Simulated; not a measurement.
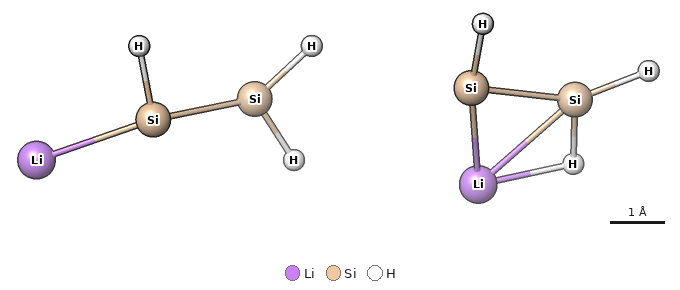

Two geometries of LiSi$_{2}$H$_{3}$, drawn at one scale. One is the start of a relaxation, the other its converged end. The picture is a ball-and-stick view, seen from a free direction.

All numbers below come from RKS PBE0-D4/def2-TZVP. Settings: force threshold 0.005 eV/Å; at most 200 steps.

Question: Which one is relaxed?

Answer: The right one is the relaxed one. The energy falls by 8.18 kcal/mol in 29 accepted moves (31 points after the start). The largest force component goes from 0.58 to 0.0031 eV/Å. The line search rejected the trial steps at points 12, 14 of the run, counted from 0. The atom that moves furthest after the best rigid fit is the Li atom (2.04 Å). By element the largest moves are Li 2.04 Å, H 1.15 Å, Si 0.74 Å. Some distances before and after: H–Li 4.893 → 1.870 Å, Li–Si 4.252 → 2.466 Å, Li–Si 2.437 → 2.350 Å, H–Si 1.472 → 1.533 Å. New bonds form: H–Li (4.89 → 1.87 Å). Bond angles that change, for instance: Li–Si–Si 133.1° → 65.8°, Li–Si–H 104.4° → 168.0°, Si–Si–H 133.5° → 146.3°. Cost: 2.1 min on 2 threads of Intel Xeon Platinum 8259CL @ 2.50GHz, with other jobs on the host.
